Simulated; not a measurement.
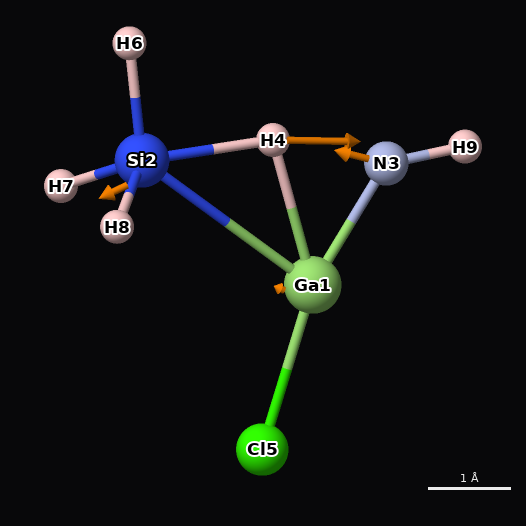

Arrows show the forces on the atoms, 1 Å of arrow for 1 eV/Å; forces under a tenth of the largest aren't drawn. Level of theory: PBE0-D4/def2-SVP.

> On which atom is the force largest, and how large is it?

On H4: 0.95 eV/Å.

> Along which bond is the force strongest?

Si2–H4, now 1.694 Å: the forces push its atoms apart, so a first step downhill lengthens it.

List the force components in the frame of the picture (x right, y up, z towards the viewer), in eV/Å.

```json
{"atom": "Ga1", "Fx": "−0.13", "Fy": "0.05", "Fz": "0.05"}
{"atom": "Si2", "Fx": "−0.35", "Fy": "−0.17", "Fz": "0.07"}
{"atom": "N3", "Fx": "−0.42", "Fy": "0.11", "Fz": "0.15"}
{"atom": "H4", "Fx": "0.91", "Fy": "−0.02", "Fz": "−0.28"}
{"atom": "Cl5", "Fx": "0.00", "Fy": "0.01", "Fz": "0.00"}
{"atom": "H6", "Fx": "0.00", "Fy": "0.01", "Fz": "0.00"}
{"atom": "H7", "Fx": "0.00", "Fy": "0.00", "Fz": "0.00"}
{"atom": "H8", "Fx": "0.00", "Fy": "0.00", "Fz": "0.00"}
{"atom": "H9", "Fx": "−0.01", "Fy": "0.00", "Fz": "0.00"}
```

Timing: the PBE0-D4/def2-SVP run behind this (9 atoms in its input) needed 49 s of wall time on 4 threads of Arm Neoverse V2. Launch command: `dft run in.yaml --threads 4 --pin off --events-out ev --progress --plain --max-ram 9574MiB`. The host was shared with other jobs. The program was a development build.
